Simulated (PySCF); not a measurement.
Run report: C9H20, NMR shielding calculation

C9H20, computed with GIAO PBE0/pcSseg-1 NMR shielding, non-relativistic, gas phase (PySCF 2.14.0).

The geometry comes from this level: GFN2-xTB. Figures and captions count atoms from 1; the log counts them from 0 in places.

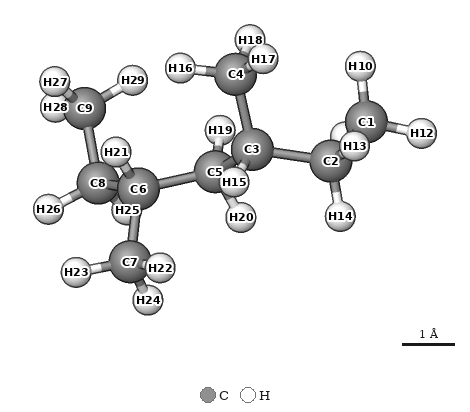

Figure 1. The structure (ball-and-stick view, seen at a tilt; atoms are numbered from 1 in the order of the input).

Input
```
{"job": {"xc": "PBE0", "basis": "pcSseg-1", "kind": "nmr", "pop": false}, "charge": 0, "multiplicity": 1}
C     -2.875087     0.589066     1.192687
C     -2.490073    -0.623046     0.351742
C     -1.211255    -0.449774    -0.481630
C     -1.382932     0.630171    -1.548477
C      0.004383    -0.159422     0.408153
C      1.347497    -0.519653    -0.241333
C      1.610493    -2.020851    -0.127938
C      2.501928     0.258844     0.404232
C      2.557569     1.720257    -0.025757
H     -3.062405     1.456719     0.565997
H     -2.090152     0.835993     1.902549
H     -3.783423     0.376311     1.752667
H     -3.315700    -0.859334    -0.324469
H     -2.356342    -1.481712     1.014843
H     -1.044132    -1.402631    -0.997042
H     -0.516210     0.663691    -2.204188
H     -2.260648     0.426487    -2.158403
H     -1.497505     1.611235    -1.094348
H     -0.001232     0.900172     0.664641
H     -0.086060    -0.724148     1.339271
H      1.314195    -0.255147    -1.303131
H      0.783240    -2.593788    -0.539598
H      2.514402    -2.294976    -0.667960
H      1.736386    -2.303806     0.915521
H      2.410796     0.199172     1.491364
H      3.445246    -0.217920     0.127243
H      2.678612     1.794104    -1.104594
H      3.398868     2.221567     0.447829
H      1.649637     2.250370     0.250987
```

The first line tells a small driver script what to run in PySCF; the rest is the geometry in Å.

Hardware: 1 CPU thread, shared host.

Command:
```bash
OMP_NUM_THREADS=1 python <driver script> task.json out
```

Log
```
coarse grid: 22176 points
cycle   1  E = -354.3790362370  dE =  6.162e-01  |g| = 5.452e-01  |ddm| = 4.429e+00
cycle   2  E = -354.3609332454  dE =  1.810e-02  |g| = 6.188e-01  |ddm| = 1.085e+00
cycle   3  E = -354.4625737353  dE = -1.016e-01  |g| = 3.633e-02  |ddm| = 6.005e-01
cycle   4  E = -354.4627801210  dE = -2.064e-04  |g| = 2.078e-02  |ddm| = 5.967e-02
cycle   5  E = -354.4628814635  dE = -1.013e-04  |g| = 4.483e-03  |ddm| = 2.280e-02
cycle   6  E = -354.4628861245  dE = -4.661e-06  |g| = 7.474e-04  |ddm| = 4.350e-03
final grid: 208312 points
cycle   7  E = -354.5219727721  dE = -1.092e-04  |g| = 1.224e-02  |ddm| = 5.191e-02
cycle   8  E = -354.5219606671  dE =  1.211e-05  |g| = 1.402e-02  |ddm| = 2.363e-02
cycle   9  E = -354.5220121693  dE = -5.150e-05  |g| = 6.648e-04  |ddm| = 1.306e-02
cycle  10  E = -354.5220122597  dE = -9.031e-08  |g| = 2.826e-04  |ddm| = 1.115e-03
cycle  11  E = -354.5220122784  dE = -1.870e-08  |g| = 6.387e-05  |ddm| = 2.816e-04
cycle  12  E = -354.5220122793  dE = -9.284e-10  |g| = 1.303e-05  |ddm| = 6.821e-05
```

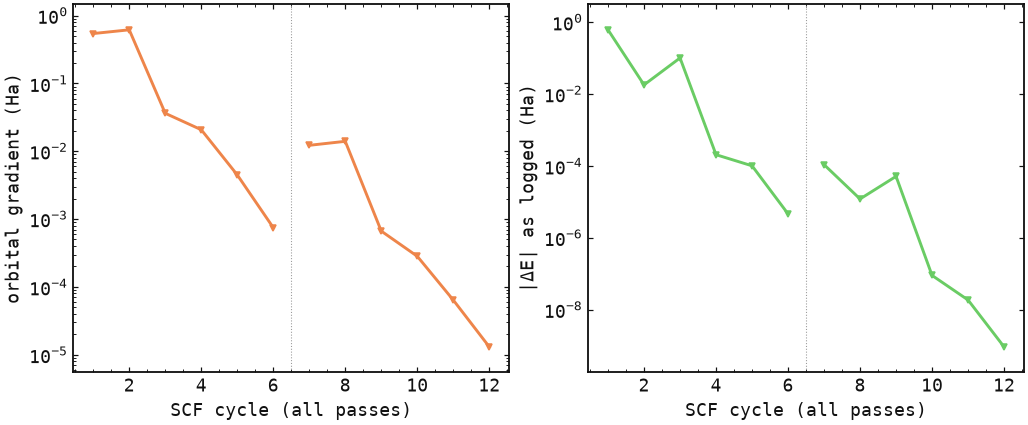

Figure 2. Convergence of the self-consistent field: orbital gradient and size of the energy change against the SCF cycle. The dotted line marks the change from a coarse to the final integration grid. The first 6 cycles use a coarse grid, the final grid takes over at cycle 7, and the field converges after 12 cycles in all.

```
converged SCF energy = -354.5220122793

GIAO shielding tensors (ppm)
atom      isotropic    diamagn.    paramagn.     s11        s22        s33       span
  0 C      178.465     247.721     -69.256    172.159    177.310    185.926     13.768
  1 C      151.890     247.692     -95.802    135.249    149.449    170.971     35.722
  2 C      153.705     248.048     -94.343    142.016    155.612    163.488     21.472
  3 C      167.832     249.540     -81.708    147.601    167.946    187.950     40.349
  4 C      142.974     252.101    -109.126    123.936    145.565    159.422     35.486
  5 C      149.781     247.513     -97.732    140.524    148.175    160.643     20.119
  6 C      162.715     248.292     -85.578    144.308    157.280    186.556     42.248
  7 C      152.369     248.314     -95.944    137.787    146.684    172.637     34.850
  8 C      172.321     246.908     -74.586    157.216    172.747    187.000     29.784
  9 H       30.751      30.499       0.252     25.623     30.386     36.244     10.621
 10 H       30.906      31.653      -0.747     25.348     31.585     35.784     10.436
 11 H       30.839      27.499       3.340     26.017     27.643     38.857     12.841
 12 H       30.183      31.254      -1.071     25.281     28.721     36.546     11.265
 13 H       30.247      32.306      -2.059     25.308     29.593     35.840     10.532
 14 H       30.149      35.394      -5.244     25.990     29.826     34.633      8.642
 15 H       30.462      33.011      -2.550     25.091     30.631     35.662     10.571
 16 H       30.981      31.392      -0.411     26.370     27.932     38.641     12.271
 17 H       30.848      33.077      -2.229     27.760     29.285     35.500      7.740
 18 H       30.359      36.737      -6.378     25.127     32.082     33.867      8.740
 19 H       31.093      36.573      -5.480     26.187     32.894     34.198      8.011
 20 H       30.786      35.847      -5.061     28.033     30.471     33.853      5.820
 21 H       30.410      32.293      -1.883     24.794     30.436     35.999     11.205
 22 H       30.726      30.790      -0.064     26.178     27.982     38.018     11.840
 23 H       31.139      31.764      -0.625     28.068     28.443     36.906      8.838
 24 H       30.752      32.426      -1.675     27.074     29.903     35.277      8.203
 25 H       30.360      31.514      -1.153     24.512     30.447     36.122     11.610
 26 H       30.995      30.379       0.616     26.947     28.944     37.094     10.147
 27 H       30.603      27.622       2.981     25.671     27.520     38.617     12.946
 28 H       30.542      31.963      -1.421     25.313     31.340     34.974      9.661
```

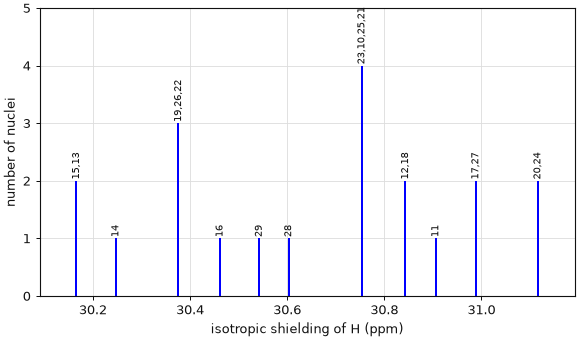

Figure 3. Isotropic shieldings of the hydrogen nuclei in this fixed geometry, labelled by atom number; shielding grows to the right, so chemical shift grows to the left. The least shielded is H15 (30.1 ppm), the most shielded H24 (31.1 ppm).

Summary

```tsv
quantity	value
outcome	converged
total energy	−354.522012 hartree
HOMO	−8.35 eV
LUMO	1.45 eV
dipole moment	0.08 D
isotropic shielding, C	143.0 to 178.5 ppm
isotropic shielding, H	30.1 to 31.1 ppm
wall time	91 s
peak memory	1.3 GiB
```

Hardware: one thread of Arm Neoverse N1. The machine was shared with other jobs.
